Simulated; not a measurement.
# Run report: WSi, field-gradient calculation

- system: WSi (2 atoms in the cell)
- method: DFT, PBE, all-electron PAW with datasets made for the crystal, scalar-relativistic, no spin polarisation

It belongs to a series of runs on one base structure; here: z stretched by -1 % at fixed volume, crystal datasets. Figures and captions count atoms from 1; the log counts them from 0 in places.

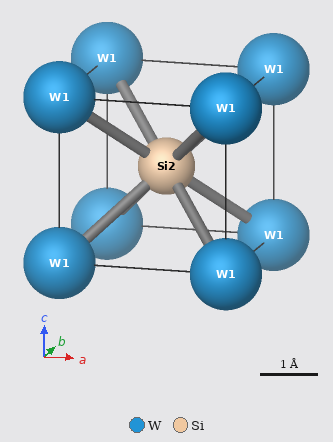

*The structure (ball-and-stick view of the cell of the calculation, seen slightly off an axis; atoms are numbered from 1 in the order of the input).*

Near neighbours in the crystal (not all of them lie inside the picture): W has 8 Si at 2.65 Å; Si has 8 W at 2.65 Å.

Input
```yaml
crystal:
  lattice:
    - [3.0724954836, 0.0, 0.0]
    - [0.0, 3.0724954836, 0.0]
    - [0.0, 0.0, 3.0265234626]
  atoms:
    - { symbol: W, position: [0.0, 0.0, 0.0] }
    - { symbol: Si, position: [0.5, 0.5, 0.5] }
kpoints:
  mp_grid: { grid: [11, 11, 11] }
scf:
  occupations: { method: fermi_dirac, width: 0.03 }
hamiltonian:
  xc: pbe
  pseudopotentials: { kind: all_electron, datasets: crystal }
output:
  forces: true
  stress: true
  eigenvalues: true
  efg: { contact_densities: true }
```

Launched with:
```bash
dft run input.yaml --threads 1 --pin off --max-ram 2048MiB --backend cpu --events-out ev --progress --plain --runs-dir out
```

The program's output
```
hamiltonian.pseudopotentials.datasets: crystal makes datasets for this crystal and solves the spheres of its atoms anew in each pass: cutoff 300.0 eV, the density's 1200.0 eV; recipe dd67286a3256.33, for an error of 0.50 meV an atom under PBE, 1.0 meV for the cell; an energy difference from a run of another recipe may be off by several times the error for the cell, under r2SCAN by more, where some 0.1 meV an atom stays at smaller errors; Si in spheres of 1.270 Å, 4 of its electrons in bands; W in spheres of 1.376 Å, 6 of its electrons in bands, 22 on its site; only band paths and densities of states list, in semicore columns, the levels of the semicore shells that are solved separately: 4f of W, 5s of W, 5p of W
band count auto-derived: 11 (N_el = 10.0; filled up to band 5; 9 by the electrons, moments and atoms)
W: output.efg is read without spin–orbit coupling, which moves field gradients at and beside such atoms by some per cent and up to a factor of two; PAW files take it under magnetization.noncollinear and magnetization.spin_orbit
Engine: dft, aarch64-unknown-linux-gnu
Pseudopotentials: kind: all_electron
Pseudopotential: W, paw, valence charge 28, recommended cutoff 300 eV (normal), crystal/all_electron/pbe/scalar/gaussian/W, Koelling and Harmon's equation, gaussian nucleus
Pseudopotential: Si, paw, valence charge 4, recommended cutoff 300 eV (normal), crystal/all_electron/pbe/scalar/gaussian/Si, Koelling and Harmon's equation, gaussian nucleus
Functional definition: PBE
  parameter kappa = 0.804
  parameter beta = 0.06672455060314922
  exchange = pbe_x(kappa = kappa, mu = beta*pi^2/3)
  correlation = pbe_c(beta = beta)
Crystal: 2 atoms, lattice volume = 28.571 Å³
Basis set: ecut = 300 eV, 341 PW (Γ), exchange–correlation on 36×36×36 points (8 copies of the dense FFT grid, shifted against one another)
Bands: 11, of which v1, the nominal top of the filled ones, is band 5 counted from 1 (4 counted from 0)
Symmetry: 16 space group operations
Space group: P4/mmm (ITA 123), of the structure as read, at distance tolerance 3.1e-5 Å
k-points: 126 of 1331
Non-local potential: W, projectors of the file, l = 0: 1, l = 1: 1, l = 2: 2
Non-local potential: Si, projectors of the file, l = 0: 1, l = 1: 1
PAW form: soft (Blöchl's): semilocal exchange-correlation on the pseudo side does not see the compensation charge
PAW one-centre angular grid: W, 590 points (default); XC on its mesh's 1823 points in the sphere
PAW one-centre angular grid: Si, 110 points (default); XC on its mesh's 1975 points in the sphere
Initial density: superposition of atomic densities (neutral atoms: chi_scale 0, normalization atom)
Initial wavefunctions: pseudopotential atomic-orbital guess
Functional: x = pbe(κ = 0.804, μ = 0.2195149727645171), c = pbe(β = 0.06672455060314922)
iter 1 solved again at ethr=3.85e-2 eV; its pass at ethr=1.00e-1 eV (dr2=3.85e0 eV) is discarded
SCF iter   1: F=—  HF=-447095.285213 eV  |F-HF|=—  |Δ(HF+E_count)|=         —  Δρ=1.00e-1  dr2=4.38e0  ethr=3.85e-2  ⟨swp⟩=2.6  Hψ=8793  notcnv=0
preconditioner: auto → none  [metal: Δε(μ)=0.009 eV  Ē_g=9.933 eV  σ=0.030 eV  W_gap=0.07  n_scr=6 (ndim 8)  ℏωp=22.0 eV  f_vac=0.001  D(μ)=1.17/eV (n_scr^D=6)  sad-step TF]
SCF iter   2: F=—  HF=-447094.472046 eV  |F-HF|=—  |Δ(HF+E_count)|=   8.13e-1  Δρ=4.62e-2  dr2=8.52e-1  ethr=3.85e-2  ⟨swp⟩=2.0  Hψ=2772  notcnv=0
SCF iter   3: F=—  HF=-447094.232781 eV  |F-HF|=—  |Δ(HF+E_count)|=   2.39e-1  Δρ=1.50e-2  dr2=1.07e-1  ethr=8.52e-3  ⟨swp⟩=3.0  Hψ=3636  notcnv=0
SCF iter   4: F=—  HF=-447094.227705 eV  |F-HF|=—  |Δ(HF+E_count)|=   5.08e-3  Δρ=4.62e-3  dr2=1.19e-2  ethr=1.07e-3  ⟨swp⟩=2.6  Hψ=4265  notcnv=0  defer=4
iter 5 solved again at ethr=5.50e-6 eV; its pass at ethr=1.19e-4 eV (dr2=5.50e-4 eV) is discarded
SCF iter   5: F=—  HF=-447094.225340 eV  |F-HF|=—  |Δ(HF+E_count)|=   2.36e-3  Δρ=1.17e-3  dr2=6.04e-4  ethr=5.50e-6  ⟨swp⟩=2.2  Hψ=6381  notcnv=0  defer=5
SCF iter   6: F=—  HF=-447094.225281 eV  |F-HF|=—  |Δ(HF+E_count)|=   5.94e-5  Δρ=1.37e-4  dr2=3.66e-6  ethr=5.50e-6  ⟨swp⟩=2.0  Hψ=2075  notcnv=0  defer=2
SCF iter   7: F=—  HF=-447094.225297 eV  |F-HF|=—  |Δ(HF+E_count)|=   1.60e-5  Δρ=1.90e-4  dr2=1.65e-5  ethr=3.66e-8  ⟨swp⟩=3.4  Hψ=2763  notcnv=0  defer=1
SCF iter   8: F=—  HF=-447094.225294 eV  |F-HF|=—  |Δ(HF+E_count)|=   3.30e-6  Δρ=1.46e-5  dr2=7.69e-8  ethr=3.66e-8  ⟨swp⟩=3.0  Hψ=2638  notcnv=0
SCF iter   9: F=-447094.225294 eV  HF=-447094.225294 eV  |F-HF|=4.60e-9  |Δ(HF+E_count)|=   3.17e-8  Δρ=3.75e-6  dr2=6.14e-9  ethr=7.69e-10  ⟨swp⟩=3.0  Hψ=2621  notcnv=0
SCF 1 converged in 9 iterations: F = -447094.225294 eV  dr2 = 6.14e-9
  Residual-converged pass: ⟨swp⟩=3.5  Hψ=2559  notcnv=0  max |occ|·‖R‖ = 5.2e-6 eV (tolerance 5.3e-6 eV)  dr2=5.67e-9  dr2_onsite=2.83e-9  max |Δocc| = 2.9e-10
  greatest PAW one-centre occupation: 0.475 electrons in one spin orbital (limit 2), on the Si atom at site 1 (counted from 0), in its partial waves of l = 0
```

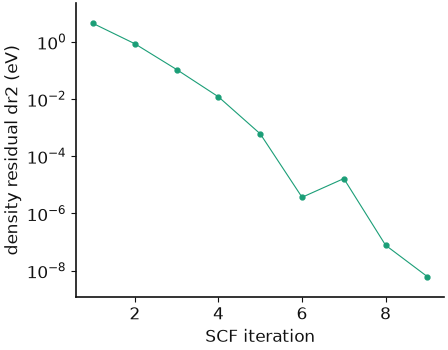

*Convergence of the self-consistent field: density residual dr2 against the SCF iteration.*

The residual comes down, with one marked jump up, by a factor of about 5, at step 7.

```
SCF converged after 9 iterations
Free energy (F): -447094.225294 eV
Harris-Foulkes:  -447094.225294 eV  (|F-HF|=4.60e-9)
Internal energy: -447094.216519 eV  (E = F + TS)
E sigma→0 (E₀):  -447094.220907 eV
Entropy (-TS):   -0.008774 eV (-4.387 meV/atom)
Past the cutoff: the bands carry plane waves up to 1.75 times it, of which those up to 1.5 times it add -0.000083 eV an atom, each by itself; the spheres take 0.000054 eV an atom off the energy for waves past 1.75 times it
By the cutoff:   a pressure is off by up to 0.005 GPa (1.2 times the spheres' own share and the shells' term, over an atom's volume, and 0.004 GPa: a bound that held against runs at twice the plane waves)
Past the cutoffs: a stress includes 0.0033 GPa for waves and charges beyond them, in addition to the slope of what the spheres take
In the spheres:  the bands' charges fall short by 1.2e-6 e at most (sound up to 1e-3), those of shells solved beside the bands by 1.2e-6 e (sound up to 5e-4)
Fermi energy:    22.242339 eV
--- Per-component energies (eV) ---
  E_band       = 180.999228
  E_kinetic    = 156.679783
  E_local      = -4796.882107  (includes V_loc(G=0)·N_el)
  E_nonlocal   = 7.387310
  E_hartree    = 2664.794661
  E_xc         = -151.027273
  E_vxc        = -151.672088  (∫ρ·V_xc dr)
  E_paw        = -457010.244773  (= ΣΔE_a)
  E_vpaw       = -18167.669010  (= ΣTr[D̂ρ^β])
  E_ewald      = -5768.494141
  E_smearing   = -0.008774  (= −TS)
  E_closure    = 17803.570020  (closes the sum)
  Σ components = -447094.225294   (vs F -447094.225294, Δ=0.00e0)
  The terms above E_closure are by the made datasets' own strengths, without shells solved beside the bands.
--- Forces (eV/Å), atoms counted from 1 ---
  atom   1  W     -0.00000000     0.00000000     0.00000000
  atom   2  Si     0.00000000     0.00000000     0.00000000
  max |Σ_I F_I| component: 2.47e-31 eV/Å
--- Stress (GPa, compression-positive) ---
        0.512116       0.000000       0.000000
        0.000000       0.512116       0.000000
        0.000000       0.000000      -0.880937
  P = ⅓ Tr σ = 0.0478 GPa (0.478 kbar)
  It holds what live shells' own plane waves past their cutoff add
--- PAW observables at the nuclei: V_zz in 10²¹ V/m², potentials from the cell's mean, atoms counted from 1 ---
  atom   1  W  V_zz =    -2.142172   η = 0.0000   by run symmetry: allowed
            electrostatic potential = -14814.844284 V   contact ρ = 8817674.931100 e/Å³
  atom   2  Si V_zz =    +0.249952   η = 0.0000   by run symmetry: allowed
            electrostatic potential = -1372.679034 V   contact ρ = 12818.882024 e/Å³
--- Band table (eV; the first three rows and the last of 126) ---
  k-point 0: bands = ["9.6406", "18.5492", "18.5731", "23.9296", "24.0894", "24.0894", "24.5574", "24.5574", "24.9449"]
  k-point 1: bands = ["9.8066", "18.5585", "18.6296", "23.1461", "23.1461", "23.9715", "24.4816", "25.5718", "25.5718"]
  k-point 2: bands = ["10.2918", "18.3002", "18.8583", "22.1354", "22.1354", "23.9017", "24.0869", "26.8148", "26.8148"]
  k-point 125: bands = ["15.8555", "16.3070", "16.3084", "19.1677", "24.6329", "24.7112", "24.8122", "26.9842", "27.1405"]
```

Results in brief

- outcome: converged
- space group (tolerance 0.01 Å): P4/mmm (123)
- electrons in bands (core shells apart): 10
- free energy: −447094.2253 eV
- Fermi energy: 22.242 eV
- pressure: 0.05 GPa
- field gradient V_zz (10²¹ V/m²): W −2.14, Si 0.25
- largest force (length of the vector): under 0.001 eV/Å
- hardware: 1 thread of Arm Neoverse V2, 24 GiB of memory available, shared host
- wall time: 10 s
- peak memory: 0.5 GiB

The program warns: the field gradients leave out spin–orbit coupling. Spin–orbit coupling is left out, which matters for W.
